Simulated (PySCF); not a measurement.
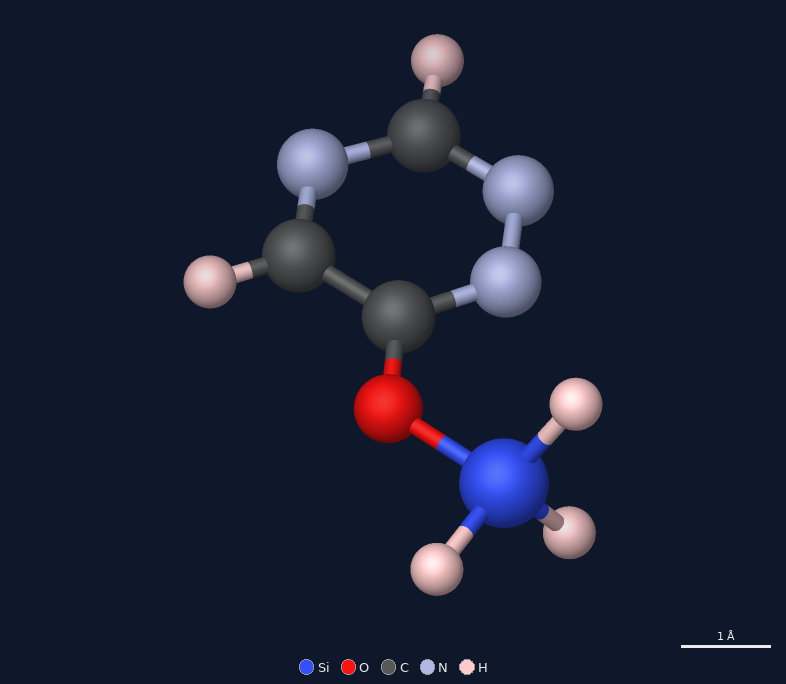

The picture shows a molecular structure as a ball-and-stick model.

The computed structure is the end point of a GFN2-xTB optimisation. No frequency run is at hand to confirm it as a minimum.

**Which formula does it have?**

C3H5N3OSi, 13 atoms: 3 carbon, 5 hydrogen, 3 nitrogen, 1 oxygen and 1 silicon.

**Does it have rings?**

Independent rings (smallest set): 1 of 6 members, 1 of them aromatic.

The parts below concern this one geometry. Atoms keep their numbers from picture to picture.

**Symmetry**

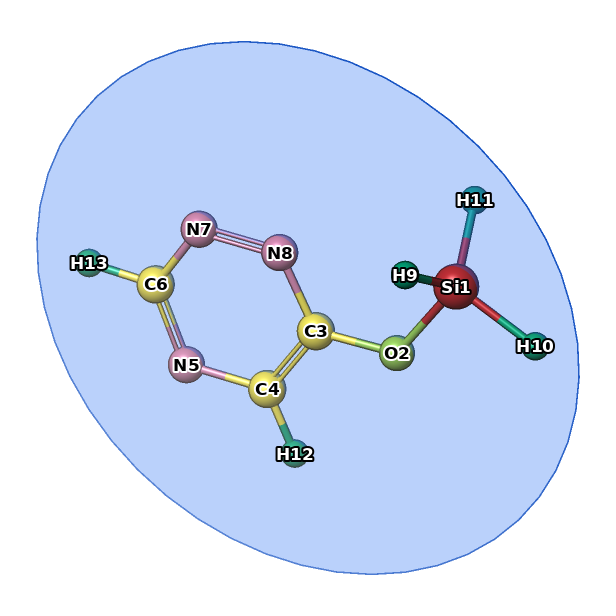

A disc through the centre of mass is drawn in. Depth is shown by fading: the farther an atom, the more it takes the colour of the background. No frequency run is at hand to confirm it as a minimum.

**Is the plane of the disc a mirror plane of the structure?**

Yes. The reflection leaves Si1, O2, C3, C4, N5, C6, N7, N8, H10, H12, H13 in place and moves H9 ↔ H11. The point group is Cs.

**Quadrupole coupling**

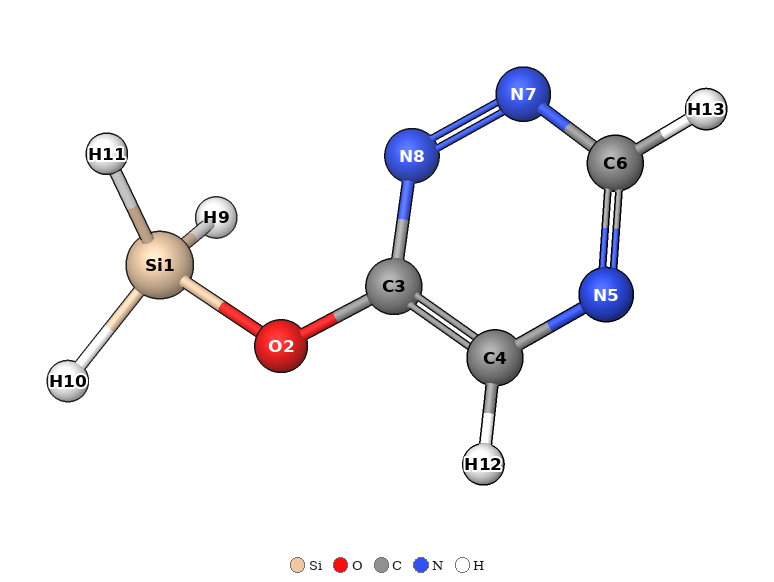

No frequency run is at hand to confirm it as a minimum. Electric field gradients from the ground-state density, B3LYP/pcJ-1 (PySCF 2.14.0), non-relativistic apart from any core potentials.

Give the largest field-gradient component, the quadrupole coupling constant and the asymmetry for 17O at O2 (Q = −25.6 mb), 14N at N5 (Q = 20.44 mb), 14N at N7 (Q = 20.44 mb), 14N at N8 (Q = 20.44 mb), 2H at H9 (Q = 2.86 mb), 2H at H10 (Q = 2.86 mb), 2H at H12 (Q = 2.86 mb), 2H at H13 (Q = 2.86 mb).

```
atom  V_zz (a.u.)  e²qQ/h (MHz)     η
  O2        1.507         −9.06  0.05
  N5       −1.188         −5.71  0.54
  N7       −1.327         −6.38  0.13
  N8       −1.142         −5.49  0.01
  H9        0.160         0.108  0.06
 H10        0.161         0.108  0.02
 H12        0.306         0.206  0.06
 H13        0.309         0.208  0.07
```

**Dipole moment**

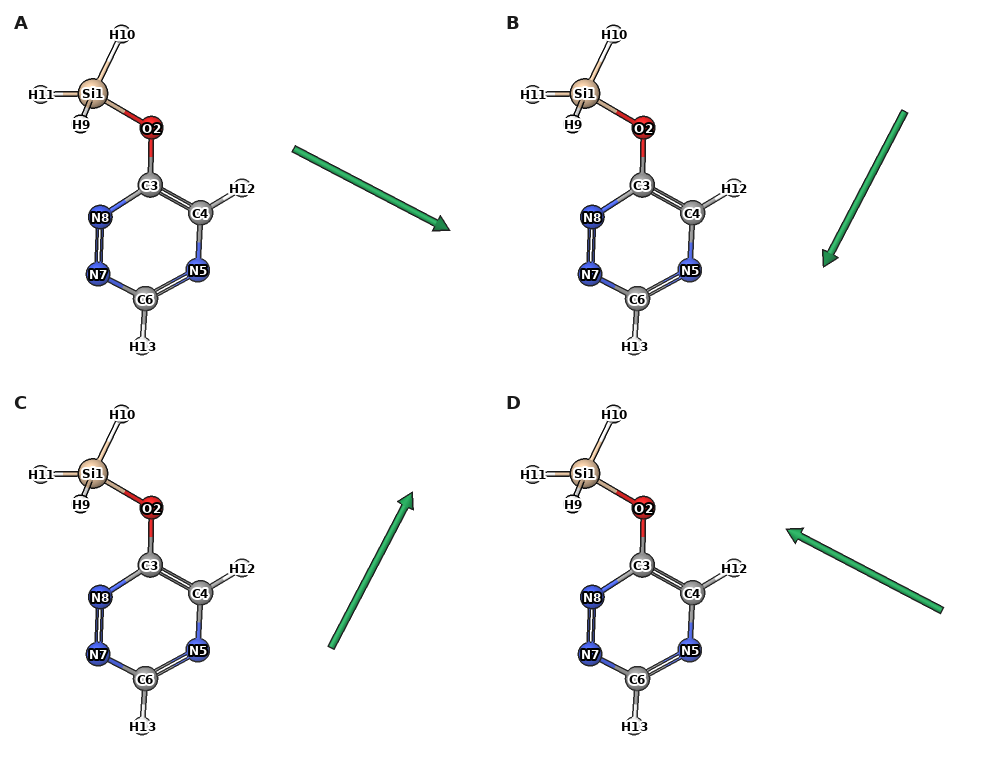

The same molecule four times, each with an arrow. No frequency run is at hand to confirm it as a minimum. Properties computed with B3LYP/pcJ-1, gas phase (PySCF 2.14.0).

**Which arrow points along the dipole moment, from the negative to the positive end?**

C. The dipole moment is 1.77 D; it points from the side of H13 to the side of H10 (the outermost atoms at the two ends).

**Spin–spin coupling**

No frequency run is at hand to confirm it as a minimum. Properties computed with B3LYP/pcJ-1 indirect spin-spin coupling, non-relativistic, gas phase (PySCF 2.14.0). Isotopes: 13C, 1H, 15N, 17O, 29Si.

Give the spin–spin coupling constants of these pairs, with the number of bonds between them: Si1/H11, C3/N8, Si1/C3, O2/N8, C3/N5, N5/H12, Si1/N8, Si1/C4, C4/N7, N8/H13, N8/H12.

```json
{"pair": "Si1, H11", "bonds apart": "1", "J (Hz)": "−247.8"}
{"pair": "C3, N8", "bonds apart": "1", "J (Hz)": "3.3"}
{"pair": "Si1, C3", "bonds apart": "2", "J (Hz)": "2.6"}
{"pair": "O2, N8", "bonds apart": "2", "J (Hz)": "3.4"}
{"pair": "C3, N5", "bonds apart": "2", "J (Hz)": "1.0"}
{"pair": "N5, H12", "bonds apart": "2", "J (Hz)": "−11.1"}
{"pair": "Si1, N8", "bonds apart": "3", "J (Hz)": "3.1"}
{"pair": "Si1, C4", "bonds apart": "3", "J (Hz)": "−3.3"}
{"pair": "C4, N7", "bonds apart": "3", "J (Hz)": "−7.5"}
{"pair": "N8, H13", "bonds apart": "3", "J (Hz)": "−4.0"}
{"pair": "N8, H12", "bonds apart": "3", "J (Hz)": "−0.6"}
```

The geometry is semi-empirical. Around Si such bond lengths and angles can be off by a tenth of an ångström or more and by several degrees, and values that hang on the shape move with them.

The B3LYP/pcJ-1 indirect spin-spin coupling run behind this (13 atoms in its input) needed 2 min of wall time on one thread of Intel Xeon at 2.7 GHz, with a peak memory of 1.1 GiB. The host was shared with other jobs.
